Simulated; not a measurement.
# Which axis? Three views of Zr₂CN

Zr₂CN, tetragonal, space group P4/mmm (No. 123), a = 3.263 Å and c = 4.607 Å. The picture shows the structure after relaxing cell and atoms with PBEsol.

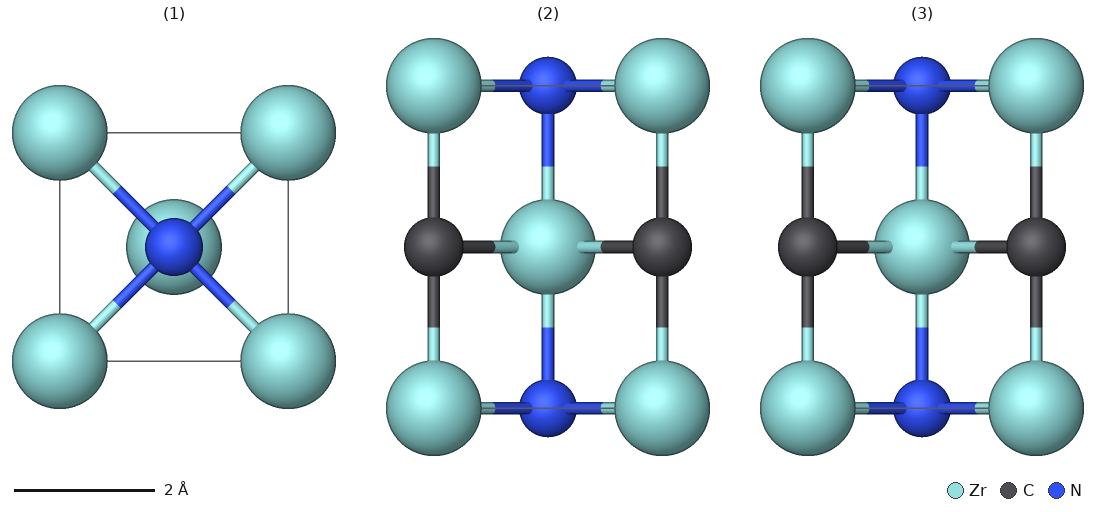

**Which panel looks down c?** Panel (1). Down c the outline of a tetragonal cell is a square, 3.26 Å on a side. The other two show rectangles of 3.26 by 4.61 Å.

Atoms that lie behind one another merge in such a view: the 15 balls drawn show at 9 places down a, 9 places down b and 5 places down c.

The structure was constructed for the calculation and doesn't come from an experiment.

Cost of the run (cell relaxation, PBEsol, Zr2CN, 8 atoms, k-mesh 10×10×10, cutoff 420 eV): 31 s of wall time on 8 threads of Arm Neoverse N1, shared host.
